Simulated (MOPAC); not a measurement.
Run report: CH4GeN, property calculation

The run: property calculation of CH4GeN, multiplicity 2. Method and program: PM6-D3, unrestricted, dispersion D3, COSMO solvent thf (MOPAC 23.2.5).

The geometry comes from this level: GFN2-xTB.

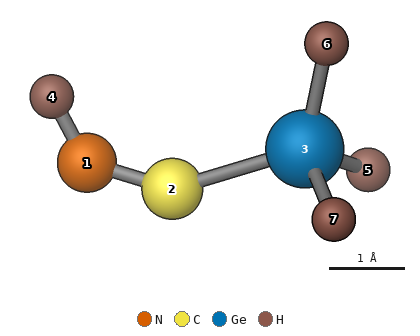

Fig. 1: The input geometry (ball-and-stick view, seen at a tilt; atoms are numbered from 1 in the order of the input). Sticks mark near contacts.

**The input (run.mop)**
```
PM6-D3 EPS=7.43 1SCF ENPART PL UHF CHARGE=0 DOUBLET MULLIK MULLIK AUX(PRECISION=6) THREADS=1


N  -0.66480 1 -1.94940 1  0.01890 1
C   0.05830 1 -1.02480 1 -0.27360 1
Ge  0.40180 1  0.86810 1 -0.08410 1
H  -1.47560 1 -2.00730 1  0.63030 1
H   0.35050 1  1.38870 1 -1.48070 1
H  -0.47610 1  1.74820 1  0.78230 1
H   1.80580 1  0.97650 1  0.40680 1
```

**File mol.sdf**
```

     RDKit          3D

  7  6  0  0  0  0  0  0  0  0999 V2000
   -0.6648   -1.9494    0.0189 N   0  0  0  0  0  2  0  0  0  0  0  0
    0.0583   -1.0248   -0.2736 C   0  0  0  0  0  2  0  0  0  0  0  0
    0.4018    0.8681   -0.0841 Ge  0  0  0  0  0  4  0  0  0  0  0  0
   -1.4756   -2.0073    0.6303 H   0  0  0  0  0  0  0  0  0  0  0  0
    0.3505    1.3887   -1.4807 H   0  0  0  0  0  0  0  0  0  0  0  0
   -0.4761    1.7482    0.7823 H   0  0  0  0  0  0  0  0  0  0  0  0
    1.8058    0.9765    0.4068 H   0  0  0  0  0  0  0  0  0  0  0  0
  2  1  1  0
  3  2  1  0
  4  1  1  0
  5  3  1  0
  6  3  1  0
  7  3  1  0
M  RAD  2   1   2   2   3
M  END
$$$$
```

Run as:
```bash
obabel mol.sdf -omop -xk "PM6-D3 EPS=7.43 1SCF ENPART PL UHF CHARGE=0 DOUBLET MULLIK MULLIK AUX(PRECISION=6) THREADS=1" -O run.mop
mopac run.mop
```

**Log**
```
MOPAC v23.2.5
PM6-D3 CALCULATION RESULTS

 *  PM6-D3     - CORRECT DISPERSION USING D3 METHOD
 *  DOUBLET    - SPIN STATE DEFINED AS A DOUBLET
 *  UHF        - UNRESTRICTED HARTREE-FOCK CALCULATION
 *
 *
 *
 *                 CHARGE ON SYSTEM = 0
 *
 *
 *
 *  EPS=7.43   - USE COSMO IMPLICIT SOLVATION MODEL
 *  1SCF       - DO 1 SCF AND THEN STOP
 *  THREADS=1  - MULTI-THREADING NOT USED
 *  AUX        - OUTPUT AUXILIARY INFORMATION
 *  ENPART     - ENERGY TO BE PARTITIONED INTO COMPONENTS
 *  MULLIK     - THE MULLIKEN ANALYSIS TO BE PERFORMED
 *  PL         - MONITOR CONVERGENCE IN DENSITY MATRIX
PM6-D3 EPS=7.43 1SCF ENPART PL UHF CHARGE=0 DOUBLET MULLIK MULLIK AUX(PRECISION=6) THREADS=1

   ATOM   CHEMICAL          X               Y               Z
  NUMBER   SYMBOL      (ANGSTROMS)     (ANGSTROMS)     (ANGSTROMS)

     1       N         -0.66480000  *  -1.94940000  *   0.01890000  *
     2       C          0.05830000  *  -1.02480000  *  -0.27360000  *
     3      Ge          0.40180000  *   0.86810000  *  -0.08410000  *
     4       H         -1.47560000  *  -2.00730000  *   0.63030000  *
     5       H          0.35050000  *   1.38870000  *  -1.48070000  *
     6       H         -0.47610000  *   1.74820000  *   0.78230000  *
     7       H          1.80580000  *   0.97650000  *   0.40680000  *

          CARTESIAN COORDINATES

    NO.       ATOM           X           Y           Z

     1         N         -0.6648     -1.9494      0.0189
     2         C          0.0583     -1.0248     -0.2736
     3        Ge          0.4018      0.8681     -0.0841
     4         H         -1.4756     -2.0073      0.6303
     5         H          0.3505      1.3887     -1.4807
     6         H         -0.4761      1.7482      0.7823
     7         H          1.8058      0.9765      0.4068

           Empirical Formula: C H4 N Ge  =     7 atoms

      MOLECULAR POINT GROUP   :   Cs

 DOUBLET STATE CALCULATION

          UHF CALCULATION, NO. OF ALPHA ELECTRONS =    9
                           NO. OF BETA  ELECTRONS =    8
 ITERATION   1 PLS= 0.100E+01 0.000E+00 ENERGY     2701.898848 DELTAE 2601.8988476
 ITERATION   2 PLS= 0.206E+00 0.232E+00 ENERGY       79.118595 DELTAE-2622.7802527
 ITERATION   3 PLS= 0.164E-01 0.193E-01 ENERGY       72.115373 DELTAE   -7.0032218
 ITERATION   4 PLS= 0.118E-01 0.123E-01 ENERGY       62.553878 DELTAE   -9.5614953
 ITERATION   5 PLS= 0.118E-01 0.374E-02 ENERGY       65.732088 DELTAE    3.1782099
 ITERATION   6 PLS= 0.832E-02 0.364E-02 ENERGY       65.521964 DELTAE   -0.2101236
 ITERATION   7 PLS= 0.681E-02 0.872E-03 ENERGY       64.356140 DELTAE   -1.1658240
 ITERATION   8 PLS= 0.465E-02 0.707E-02 ENERGY       65.298753 DELTAE    0.9426127
 ITERATION   9 PLS= 0.189E-02 0.141E-02 ENERGY       65.285379 DELTAE   -0.0133740
 ITERATION  10 PLS= 0.117E-02 0.984E-03 ENERGY       65.263521 DELTAE   -0.0218574
 ITERATION  11 PLS= 0.540E-03 0.154E-03 ENERGY       65.275411 DELTAE    0.0118894
 ITERATION  12 PLS= 0.291E-03 0.213E-03 ENERGY       65.275079 DELTAE   -0.0003322
 ITERATION  13 PLS= 0.213E-03 0.201E-03 ENERGY       65.272916 DELTAE   -0.0021629
 ITERATION  14 PLS= 0.143E-03 0.157E-03 ENERGY       65.274533 DELTAE    0.0016177
 ITERATION  15 PLS= 0.494E-04 0.314E-04 ENERGY       65.274524 DELTAE   -0.0000091
 ITERATION   1 PLS= 0.374E-04 0.222E-04 ENERGY       61.337641 DELTAE  -38.6623585
 ITERATION   2 PLS= 0.111E-01 0.943E-02 ENERGY       60.976316 DELTAE   -0.3613252
 ITERATION   3 PLS= 0.492E-02 0.306E-02 ENERGY       60.919086 DELTAE   -0.0572308
 ITERATION   4 PLS= 0.237E-02 0.105E-02 ENERGY       60.881511 DELTAE   -0.0375749
 ITERATION   5 PLS= 0.643E-03 0.265E-03 ENERGY       60.897001 DELTAE    0.0154902
 ITERATION   6 PLS= 0.586E-03 0.148E-03 ENERGY       60.896138 DELTAE   -0.0008633
 ITERATION   7 PLS= 0.504E-03 0.120E-03 ENERGY       60.884086 DELTAE   -0.0120512
 ITERATION   8 PLS= 0.887E-04 0.977E-04 ENERGY       60.894461 DELTAE    0.0103746
 ITERATION   9 PLS= 0.561E-04 0.481E-04 ENERGY       60.894432 DELTAE   -0.0000291

 -------------------------------------------------------------------------------
 PM6-D3 EPS=7.43 1SCF ENPART PL UHF CHARGE=0 DOUBLET MULLIK MULLIK AUX(PRECISION=6) THREADS=1

     1SCF WAS SPECIFIED, SO BFGS WAS NOT USED
     SCF FIELD WAS ACHIEVED

                              PM6-D3 CALCULATION

          FINAL HEAT OF FORMATION =         60.89438 KCAL/MOL =     254.78210 KJ/MOL
          VAN DER WAALS AREA      =        106.74 SQUARE ANGSTROMS

          DIELECTRIC ENERGY       =         -0.21167 EV
          COSMO AREA              =        106.74 SQUARE ANGSTROMS
          COSMO VOLUME            =         92.83 CUBIC ANGSTROMS

          IONIZATION POTENTIAL    =          8.425924 EV
          ALPHA SOMO LUMO (EV)    =         -8.426  0.928
          BETA  SOMO LUMO (EV)    =        -11.171 -0.256
          NO. OF ALPHA ELECTRONS  =          9
          NO. OF BETA  ELECTRONS  =          8
          MOLECULAR WEIGHT        =        102.6393         POINT GROUP:  Cs

          MOLECULAR DIMENSIONS (Angstroms)

            Atom       Atom       Distance
            H     7    H     4     4.44079
            H     6    N     1     2.75790
            H     5    H     4     2.23776

          SCF CALCULATIONS        =          2

          WALL-CLOCK TIME         =      0.016 SECONDS
          COMPUTATION TIME        =      0.018 SECONDS

   ATOM   CHEMICAL          X               Y               Z
  NUMBER   SYMBOL      (ANGSTROMS)     (ANGSTROMS)     (ANGSTROMS)

     1       N         -0.66480000  *  -1.94940000  *   0.01890000  *
     2       C          0.05830000  *  -1.02480000  *  -0.27360000  *
     3      Ge          0.40180000  *   0.86810000  *  -0.08410000  *
     4       H         -1.47560000  *  -2.00730000  *   0.63030000  *
     5       H          0.35050000  *   1.38870000  *  -1.48070000  *
     6       H         -0.47610000  *   1.74820000  *   0.78230000  *
     7       H          1.80580000  *   0.97650000  *   0.40680000  *

                             CARTESIAN COORDINATES

   1    N       -0.664800000    -1.949400000     0.018900000
   2    C        0.058300000    -1.024800000    -0.273600000
   3   Ge        0.401800000     0.868100000    -0.084100000
   4    H       -1.475600000    -2.007300000     0.630300000
   5    H        0.350500000     1.388700000    -1.480700000
   6    H       -0.476100000     1.748200000     0.782300000
   7    H        1.805800000     0.976500000     0.406800000

           Empirical Formula: C H4 N Ge  =     7 atoms

      MOLECULAR POINT GROUP   :   Cs

          ALPHA EIGENVALUES
 -31.78922 -21.37203 -19.69849 -15.01227 -13.58693 -13.38388 -11.90469 -11.74720
  -8.42592   0.92846   1.04711   2.31838   2.52083   3.51087   4.17964   6.76588

           BETA EIGENVALUES
 -31.53060 -20.94181 -19.46855 -14.52392 -13.39470 -12.64566 -11.85097 -11.17110
  -0.25587   1.36310   1.53668   2.49399   2.56563   3.56653   4.50557   7.42355

              NET ATOMIC CHARGES AND DIPOLE CONTRIBUTIONS

  ATOM NO.   TYPE          CHARGE      No. of ELECS.   s-Pop       p-Pop
    1          N          -0.374238        5.3742     1.58685     3.78739
    2          C          -0.012369        4.0124     1.28379     2.72858
    3         Ge          -0.282411        4.2824     1.19885     3.08356
    4          H           0.295547        0.7045     0.70445
    5          H           0.122651        0.8773     0.87735
    6          H           0.127580        0.8724     0.87242
    7          H           0.123241        0.8768     0.87676
 DIPOLE           X         Y         Z       TOTAL
 POINT-CHG.    -0.465     2.005     0.839     2.223
 HYBRID        -0.874     0.215     0.723     1.154
 SUM           -1.338     2.221     1.562     3.027

          ATOMIC ORBITAL ELECTRON POPULATIONS

     Atom    s        px        py        pz
    1  N   1.58685   1.18723   1.34787   1.25230
    2  C   1.28379   0.98485   0.85360   0.89013
    3 Ge   1.19885   1.08720   0.90574   1.09063
    4  H   0.70445
    5  H   0.87735
    6  H   0.87242
    7  H   0.87676

                    (SZ)    =    0.500000
                    (S**2)  =    0.754412

          ATOMIC ORBITAL SPIN POPULATIONS

    Atom   Total    s     px     py     pz
         Atomic
    1  N  0.1363  0.047  0.007  0.070  0.013
    2  C  0.6128  0.128  0.216  0.077  0.192
    3 Ge  0.1433  0.018  0.007  0.119 -0.000
    4  H  0.0872  0.087
    5  H -0.0044 -0.004
    6  H  0.0292  0.029
    7  H -0.0044 -0.004

            For more detail of energy partitioning, add keyword 'LARGE'

                    Total contribution from hydrogen bonds:         0.000 disp.:   -0.807 Tot:    -0.807 kcal/mol

***  SUMMARY OF ENERGY PARTITION  ***
 ---------------------------------------
     ONE-CENTER TERMS

 ELECTRON-NUCLEAR  (ONE-ELECTRON)         -608.1366 EV
 ELECTRON-ELECTRON (TWO-ELECTRON)          250.1386 EV

 TOTAL OF ONE-CENTER TERMS                -357.9980 EV
 ---------------------------------------
     TWO-CENTER TERMS

 RESONANCE ENERGY                          -74.2285 EV
 EXCHANGE ENERGY                           -32.6363 EV

 EXCHANGE + RESONANCE ENERGY:             -106.8648 EV

 ELECTRON-ELECTRON REPULSION               632.5380 EV
 ELECTRON-NUCLEAR ATTRACTION             -1298.4886 EV
 NUCLEAR-NUCLEAR REPULSION                 696.6582 EV

 TOTAL ELECTROSTATIC INTERACTION            30.7075 EV

 GRAND TOTAL OF TWO-CENTER TERMS           -76.1573 EV
 ---------------------------------------
 ETOT (EONE + ETWO)                       -434.1553 EV

           MULLIKEN POPULATION ANALYSIS

        MULLIKEN POPULATIONS AND CHARGES

      NO.  ATOM   POPULATION      CHARGE
        1    N     5.531141     -0.531141
        2    C     3.959384      0.040616
        3   Ge     4.348023     -0.348023
        4    H     0.635373      0.364627
        5    H     0.843123      0.156877
        6    H     0.840554      0.159446
        7    H     0.842402      0.157598

 *                    *
 * JOB ENDED NORMALLY *
 *                    *

 TOTAL JOB TIME:             0.02 SECONDS

 == MOPAC DONE ==
```

**Key numbers**

| quantity | value |
| --- | --- |
| outcome | converged |
| heat of formation | 60.89 kcal/mol |
| basis functions | 16 |
| ⟨S²⟩ | 0.754 |
| dipole moment | 3.03 D |
| hardware | 1 thread of Arm Neoverse N1, 90 GiB of memory available, shared host |
| peak memory | 0.12 GiB |

MOPAC's energies along a path are heats of formation.
